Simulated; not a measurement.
# Geometry relaxation, with input and output: WH$_{7}$O$_{4}$F (part 2 of 2)

The same run, continued: WH$_{7}$O$_{4}$F; RKS B3LYP-D4/def2-SVP. The input holds or restrains some coordinates. It belongs to a series of runs on one base structure; here: pulled along the bonds that form and break, towards end A.

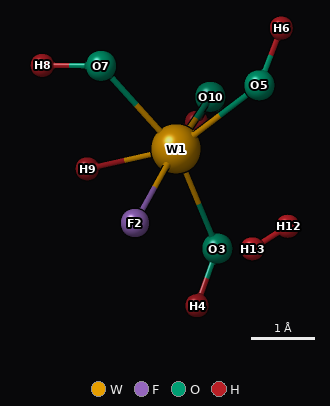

**Figure 1.** The geometry at step 14 of the log (ball-and-stick view, seen at a tilt; atoms are numbered from 1 in the order of the input).

Trajectory as extended XYZ, continued
```
13
Properties=species:S:1:pos:R:3:forces:R:3 step=7 energy=-12840.12035
W    -0.1042    0.0189   -0.0785    0.9096   0.5948  -0.8384
F    -0.0761   -0.0439    1.7884   -0.0177  -0.2756   0.8571
O     1.7852   -0.2411   -0.0839   -0.6756  -0.3779   0.1368
H     2.2459   -1.0749    0.0824    0.1092   0.0915   0.0681
O    -0.0162    1.9693   -0.2111   -0.3611  -0.3236  -0.2426
H    -0.6180    2.4820   -0.7683    0.0991   0.2353  -0.0109
O    -1.9653   -0.1637    0.1192   -0.0340  -0.1405   0.2221
H    -2.3054   -0.4547    0.9781   -0.2757  -0.1314  -0.1133
H    -0.1059   -1.7443   -0.1746   -0.0419   0.0347  -0.1731
O    -0.1883    0.0142   -1.9636   -0.0402   0.0336  -0.3222
H     0.4459    0.5212   -2.4952   -0.1813  -0.2054  -0.0854
H     1.7140    1.8152    1.3508    0.7942   0.7548  -0.7238
H     1.3863    1.5137    1.9203   -0.2845  -0.2902   1.2255
13
Properties=species:S:1:pos:R:3:forces:R:3 step=8 energy=-12840.30428
W    -0.1004    0.0644   -0.0586    0.2686   0.1718  -0.7633
F    -0.0229   -0.0157    1.8097   -0.0531  -0.3116   0.7434
O     1.7639   -0.2612   -0.0808   -0.3187  -0.1910   0.0594
H     2.2367   -1.0888    0.0819    0.0126   0.0957   0.0487
O    -0.0385    1.9991   -0.2368   -0.3219  -0.2181  -0.2118
H    -0.5201    2.5775   -0.8463    0.1432   0.0798   0.0462
O    -1.9561   -0.1595    0.1679    0.0152  -0.1244   0.3743
H    -2.3444   -0.6410    0.9168   -0.0647   0.0078  -0.2853
H    -0.1260   -1.6919   -0.2150   -0.0778   0.1138  -0.0560
O    -0.2416    0.0203   -1.9495    0.0858   0.0531  -0.3107
H     0.4019    0.4351   -2.5433   -0.1579  -0.1365  -0.0213
H     1.7196    1.8306    1.4135    0.8040   0.8138  -0.9385
H     1.4257    1.5428    2.0046   -0.3353  -0.3543   1.3148
13
Properties=species:S:1:pos:R:3:forces:R:3 step=9 energy=-12840.41386
W    -0.1002    0.1018   -0.0377   -0.3108   0.0937  -0.9491
F     0.0415   -0.0025    1.8255   -0.0201  -0.3128   0.7145
O     1.7434   -0.2714   -0.1020   -0.0568   0.0744  -0.0173
H     2.2335   -1.0830    0.0731    0.0005  -0.0158   0.0496
O    -0.0801    2.0273   -0.2634   -0.0814  -0.3530   0.1097
H    -0.3962    2.6729   -0.9078    0.0292   0.0302  -0.0341
O    -1.9433   -0.1491    0.2403    0.1001   0.0611   0.1082
H    -2.3759   -0.8033    0.8043   -0.0321  -0.0521  -0.1171
H    -0.1490   -1.6409   -0.2157   -0.1007   0.0953   0.0275
O    -0.2916    0.0264   -1.9346    0.0507  -0.0363  -0.1455
H     0.3451    0.3246   -2.5954   -0.0271  -0.0618  -0.0258
H     1.6997    1.8522    1.4822    0.7291   0.9099  -1.1269
H     1.4710    1.5569    2.0952   -0.2807  -0.4329   1.4064
13
Properties=species:S:1:pos:R:3:forces:R:3 step=10 energy=-12840.47608
W    -0.1171    0.1399   -0.0317   -0.4422  -0.2162  -0.7346
F     0.1025   -0.0085    1.8233   -0.0470  -0.3414   0.6051
O     1.7239   -0.2307   -0.1379    0.1243  -0.0858  -0.0827
H     2.2394   -1.0079    0.1188   -0.1069   0.1109  -0.0183
O    -0.1556    2.0451   -0.2255    0.0145   0.2007  -0.1403
H    -0.3242    2.7376   -0.8807   -0.0300  -0.0672   0.1099
O    -1.9483   -0.1156    0.2904   -0.1527  -0.2138   0.1288
H    -2.3922   -0.9017    0.6484    0.1251   0.2333  -0.1685
H    -0.2001   -1.5833   -0.2066   -0.0494  -0.1845   0.0661
O    -0.3291    0.0304   -1.9316    0.1691   0.1706  -0.0859
H     0.3408    0.1264   -2.6206   -0.0512  -0.1172   0.0661
H     1.6813    1.8773    1.5064    0.4788   1.0651  -1.0747
H     1.5765    1.5028    2.1113   -0.0325  -0.5547   1.3291
13
Properties=species:S:1:pos:R:3:forces:R:3 step=11 energy=-12840.51169
W    -0.1247    0.1652   -0.0288   -0.2802  -0.1942  -0.6111
F     0.1653   -0.0331    1.8154   -0.1731  -0.3377   0.4211
O     1.7159   -0.2027   -0.1766   -0.1679   0.2455  -0.3308
H     2.2318   -0.9552    0.1121    0.2130  -0.3207   0.1499
O    -0.1950    2.0668   -0.1945    0.0235   0.2077  -0.0687
H    -0.3346    2.7813   -0.8301   -0.0826  -0.0052   0.0681
O    -1.9523   -0.0842    0.3113   -0.2577  -0.2369   0.0633
H    -2.3936   -0.9223    0.5255    0.1157   0.2765  -0.0619
H    -0.2457   -1.5600   -0.1679    0.0259  -0.2067  -0.0269
O    -0.3355    0.0575   -1.9319    1.0502   0.0101  -0.7918
H     0.3660   -0.0677   -2.6209   -0.9159   0.0218   0.9455
H     1.6607    1.8954    1.5288    0.3044   0.9049  -0.6659
H     1.6396    1.4708    2.1217    0.1446  -0.3649   0.9093
13
Properties=species:S:1:pos:R:3:forces:R:3 step=12 energy=-12840.58057
W    -0.0948    0.1702   -0.0441   -0.1835   0.1081  -0.8615
F     0.2234   -0.0732    1.7849   -0.1913  -0.4384   0.5991
O     1.7387   -0.2341   -0.2125    0.0408  -0.1371  -0.1949
H     2.2036   -1.0129    0.1146    0.0843  -0.0063   0.0542
O    -0.1558    2.0800   -0.1797   -0.2078  -0.0682   0.0662
H    -0.4767    2.8302   -0.6982    0.0023  -0.0638   0.0180
O    -1.9318   -0.0463    0.2896   -0.1574   0.0214   0.1366
H    -2.3978   -0.8621    0.5161    0.0395   0.0691  -0.0360
H    -0.2551   -1.5610   -0.2311    0.0079   0.0182   0.0745
O    -0.2825    0.0991   -1.9412    0.4182   0.0137  -0.2981
H     0.3780   -0.2372   -2.5675   -0.2808  -0.0244   0.1945
H     1.6593    1.9285    1.5183    0.3839   1.0826  -1.0077
H     1.5894    1.5308    2.1151    0.0439  -0.5748   1.2551
13
Properties=species:S:1:pos:R:3:forces:R:3 step=13 energy=-12840.66772
W    -0.0473    0.1953   -0.0647   -0.3444  -0.4983  -0.8198
F     0.2682   -0.1384    1.7513    0.1273  -0.4142   0.3627
O     1.7672   -0.3297   -0.3181    0.0128   0.0201   0.2985
H     2.3074   -0.9511    0.1955   -0.2185   0.1587  -0.0624
O    -0.2289    2.1017   -0.1201    0.0318  -0.2588  -0.2386
H    -0.6288    2.8197   -0.6305   -0.0962  -0.0755   0.1060
O    -1.9028    0.0403    0.3044   -0.1352   0.3161  -0.0331
H    -2.4043   -0.7720    0.4480    0.1723  -0.0114  -0.0026
H    -0.3359   -1.5279   -0.2249    0.0163   0.2409  -0.1504
O    -0.1755    0.1574   -1.9728    0.2351  -0.0330   0.1341
H     0.3336   -0.4314   -2.5520   -0.1953   0.0880   0.1846
H     1.6639    1.9459    1.5463    0.4133   1.2954  -1.1290
H     1.5810    1.5021    2.1018   -0.0191  -0.8278   1.3500
13
Properties=species:S:1:pos:R:3:forces:R:3 step=14 energy=-12840.68298
W    -0.0127    0.1921   -0.0760   -0.2004   0.2945  -0.9165
F     0.3530   -0.2172    1.7161   -0.0974  -0.4809   0.4953
O     1.7999   -0.3617   -0.3188    0.6080  -0.6290   0.7198
H     2.3303   -0.9272    0.2976   -0.6949   0.6945  -0.6217
O    -0.2462    2.0870   -0.1306   -0.2551   0.3733  -0.5370
H    -0.8038    2.7800   -0.5605    0.4328  -0.8314   0.4842
O    -1.8819    0.1396    0.3039   -0.2049  -0.0841   0.1367
H    -2.3857   -0.6748    0.4307    0.1054   0.0065   0.0139
H    -0.3848   -1.4948   -0.3251   -0.0516   0.2502  -0.0576
O    -0.0908    0.2069   -1.9806    0.8454  -1.7848  -1.1384
H     0.2778   -0.5692   -2.5278   -0.8349   1.7393   1.2081
H     1.6561    1.9667    1.5548    0.3527   1.3515  -1.0490
H     1.5867    1.4845    2.0804   -0.0049  -0.8996   1.2622
13
Properties=species:S:1:pos:R:3:forces:R:3 step=15 energy=-12840.79587
W     0.0097    0.2040   -0.0907   -0.2229  -0.0866  -1.0374
F     0.3229   -0.2373    1.7026    0.0269  -0.5179   0.6391
O     1.8224   -0.3488   -0.2893    0.1727  -0.2280   0.2482
H     2.3063   -0.9250    0.3281   -0.1979   0.2471  -0.1448
O    -0.1845    2.0929   -0.1613   -0.1525   0.0860  -0.1765
H    -0.7914    2.7650   -0.5161    0.0903  -0.2788   0.0966
O    -1.8539    0.1275    0.3053   -0.2917   0.1287   0.1389
H    -2.3417   -0.6903    0.4730    0.1384   0.0811  -0.0167
H    -0.3945   -1.4583   -0.3791    0.0695   0.0907  -0.0110
O    -0.0718    0.1961   -1.9945    0.3150  -0.6795  -0.4724
H     0.2009   -0.5870   -2.5254   -0.2883   0.7352   0.4840
H     1.6304    1.9997    1.5653    0.3668   1.3580  -0.8868
H     1.5429    1.4734    2.0463   -0.0263  -0.9361   1.1388
13
Properties=species:S:1:pos:R:3:forces:R:3 step=16 energy=-12840.84733
W     0.0614    0.1836   -0.1293   -0.4647   0.6865  -0.6415
F     0.3876   -0.3478    1.6407    0.0690  -0.5386   0.5905
O     1.8806   -0.3499   -0.3383   -0.0720  -0.0598   0.0552
H     2.3769   -0.8792    0.3026   -0.0550   0.0855   0.0372
O    -0.1229    2.0780   -0.2615    0.0925  -0.2369   0.0725
H    -0.7988    2.6834   -0.6018   -0.0117  -0.1453   0.0150
O    -1.8023    0.2305    0.3814    0.2026  -0.0815  -0.1439
H    -2.3159   -0.5541    0.6170    0.1408   0.0361   0.0190
H    -0.4006   -1.4443   -0.4102   -0.1409  -0.0551  -0.0931
O    -0.0595    0.1782   -2.0238    0.0505  -0.3377  -0.3305
H     0.1071   -0.6096   -2.5670   -0.0811   0.2155   0.1719
H     1.4814    1.9898    1.6924    0.3140   1.4466  -0.8996
H     1.4028    1.4532    2.1619   -0.0440  -1.0156   1.1472
13
Properties=species:S:1:pos:R:3:forces:R:3 step=17 energy=-12840.90082
W     0.0952    0.1889   -0.1655   -0.7687  -0.0309  -0.8336
F     0.4248   -0.4323    1.5810   -0.0405  -0.4904   0.5976
O     1.9131   -0.3513   -0.3499    0.2261  -0.0653   0.2187
H     2.4200   -0.7776    0.3664   -0.2738   0.1660  -0.2668
O    -0.0810    2.0744   -0.3191    0.0422  -0.0286  -0.0133
H    -0.8099    2.6226   -0.6534    0.0761  -0.1499   0.0548
O    -1.7574    0.2933    0.4028    0.0943  -0.2754   0.1318
H    -2.2421   -0.4758    0.7531    0.2938   0.3108  -0.1663
H    -0.4802   -1.3972   -0.4980    0.0581   0.0440   0.1285
O    -0.0518    0.1479   -2.0600    0.1416  -0.0010  -0.2373
H     0.0361   -0.6583   -2.5899   -0.0576   0.1123   0.1527
H     1.3679    1.9857    1.7900    0.1241   1.2470  -0.5772
H     1.3632    1.3914    2.2066    0.0842  -0.8385   0.8102
13
Properties=species:S:1:pos:R:3:forces:R:3 step=18 energy=-12840.89807
W     0.0855    0.1848   -0.1690   -0.1530   0.0089  -0.9940
F     0.3992   -0.4358    1.5771    0.0116  -0.5539   0.7455
O     1.9041   -0.3491   -0.3333    0.1763  -0.0177   0.0887
H     2.3922   -0.7710    0.3920   -0.1178   0.0528  -0.1057
O    -0.0673    2.0654   -0.2989    0.0288   0.1356  -0.0594
H    -0.7911    2.6242   -0.6172   -0.0243  -0.0214  -0.0080
O    -1.7477    0.2904    0.3982   -0.2128  -0.1935   0.1535
H    -2.2096   -0.4798    0.7658    0.1247   0.1894  -0.0964
H    -0.4644   -1.4170   -0.4750   -0.0468   0.0268  -0.0790
O    -0.0292    0.1688   -2.0711   -0.0259   0.0307   0.0762
H     0.0245   -0.6397   -2.5941   -0.0015  -0.0704  -0.0063
H     1.3508    1.9930    1.7534    0.1254   1.2883  -0.5262
H     1.3509    1.3776    2.1364    0.1155  -0.8756   0.8110
13
Properties=species:S:1:pos:R:3:forces:R:3 step=19 energy=-12840.90368
W     0.1103    0.1735   -0.2034   -0.1727   0.2938  -1.0090
F     0.4275   -0.4846    1.5295    0.0649  -0.6641   0.7616
O     1.9473   -0.3031   -0.3559   -0.0513  -0.0634   0.0251
H     2.4074   -0.7290    0.3824    0.0191   0.0343  -0.0142
O    -0.0119    2.0560   -0.3689   -0.0313   0.0508   0.0187
H    -0.7691    2.5993   -0.6347    0.0162  -0.0231  -0.0262
O    -1.6992    0.3405    0.4421   -0.0173  -0.1061  -0.0320
H    -2.1477   -0.4032    0.8679    0.0406   0.0585  -0.0144
H    -0.4881   -1.4110   -0.5161   -0.0407   0.0412   0.0019
O    -0.0329    0.1385   -2.1022   -0.0253  -0.0027   0.0025
H    -0.0391   -0.6836   -2.6076   -0.0036  -0.0393   0.0086
H     1.2672    1.9553    1.8127    0.1866   1.5013  -0.7170
H     1.2263    1.3632    2.2183    0.0150  -1.0813   0.9945
13
Properties=species:S:1:pos:R:3:forces:R:3 step=20 energy=-12840.91671 accepted=F
W     0.1428    0.1710   -0.2220   -0.4573   0.1996  -0.9426
F     0.4667   -0.5524    1.4876    0.0631  -0.5812   0.7236
O     1.9811   -0.3002   -0.3884   -0.0280  -0.0390   0.1338
H     2.4448   -0.6998    0.3654   -0.0290   0.0534  -0.1235
O     0.0340    2.0558   -0.4054   -0.0826   0.0112  -0.0055
H    -0.7379    2.5817   -0.6715    0.0988  -0.0685   0.0110
O    -1.6551    0.3783    0.4715    0.1439  -0.1049  -0.0101
H    -2.0941   -0.3461    0.9414    0.0876   0.0891  -0.0671
H    -0.5182   -1.3891   -0.5263    0.0341   0.0673   0.0097
O    -0.0397    0.1215   -2.1165   -0.0069  -0.1715  -0.1365
H    -0.1016   -0.7126   -2.6077    0.0163   0.1756   0.1427
H     1.1581    1.9567    1.8806    0.1643   1.6059  -0.7292
H     1.1169    1.3471    2.2554   -0.0044  -1.2369   0.9937
13
Properties=species:S:1:pos:R:3:forces:R:3 step=21 energy=-12840.90875
W     0.1211    0.1785   -0.2043   -0.2430   0.2251  -1.0012
F     0.4419   -0.5088    1.5172    0.0637  -0.6357   0.7749
O     1.9529   -0.3124   -0.3705   -0.0068   0.0063   0.0235
H     2.4278   -0.7198    0.3686    0.0001   0.0044  -0.0173
O     0.0000    2.0617   -0.3774   -0.0155   0.0230  -0.0037
H    -0.7557    2.5943   -0.6685    0.0257  -0.0215  -0.0120
O    -1.6837    0.3516    0.4527    0.0049  -0.0409  -0.0096
H    -2.1255   -0.3916    0.8848    0.0153   0.0278   0.0004
H    -0.5008   -1.3922   -0.5174   -0.0123   0.0095  -0.0045
O    -0.0370    0.1372   -2.1019   -0.0142  -0.0010  -0.0347
H    -0.0597   -0.6947   -2.5917   -0.0047  -0.0054   0.0116
H     1.2133    1.9593    1.8473    0.1158   1.5697  -0.6933
H     1.2035    1.3488    2.2251    0.0709  -1.1613   0.9658
```

This output came from the following input.

The input
```yaml
crystal:
  periodic: [false, false, false]
  atoms:
    - { symbol: W, position_ang: [0.0, 0.0, 0.0] }
    - { symbol: F, position_ang: [0.0, 0.0, 2.2] }
    - { symbol: O, position_ang: [1.94, 0.0, 0.0] }
    - { symbol: H, position_ang: [2.2771, -0.9519, -0.0197] }
    - { symbol: O, position_ang: [0.0, 1.94, 0.0] }
    - { symbol: H, position_ang: [-0.6343, 2.2771, -0.71] }
    - { symbol: O, position_ang: [-1.94, 0.0, 0.0] }
    - { symbol: H, position_ang: [-2.2771, -0.1263, 0.9437] }
    - { symbol: H, position_ang: [0.0, -1.72, 0.0] }
    - { symbol: O, position_ang: [0.0, 0.0, -1.94] }
    - { symbol: H, position_ang: [0.5278, 0.7924, -2.2771] }
    - { symbol: H, position_ang: [1.3275, 1.3829, 0.637] }
    - { symbol: H, position_ang: [0.9769, 1.0177, 1.6302] }
basis:
  gaussian: { orbitals: def2-SVP }
hamiltonian:
  xc: b3lyp
  dispersion: d4
relax:
  f_tol: 0.15
  max_steps: 25
  restrain:
    - { distance: [0, 11], at: 2.92, k: 30.0 }
    - { distance: [12, 1], at: 2.12, k: 30.0 }
    - { distance: [0, 1], at: 1.85, k: 30.0 }
    - { distance: [12, 11], at: 0.66, k: 30.0 }
```

Launched with:
```bash
dft run input.yaml --threads 4 --pin off --max-ram 5120MiB --backend cpu --events-out ev --progress --plain --runs-dir out
```

Summary

- outcome: converged under the restraints of the input
- total energy: −12840.9091 eV
- mean-field energy: −12840.4530 eV
- largest force (length of the vector) at the end, held atoms and coordinates included: 1.720 eV/Å
- hardware: 4 threads of Arm Neoverse V1, 24 GiB of memory available, shared host
- wall time: 74 s (CPU time 4.6 min)
- peak memory: 0.4 GiB
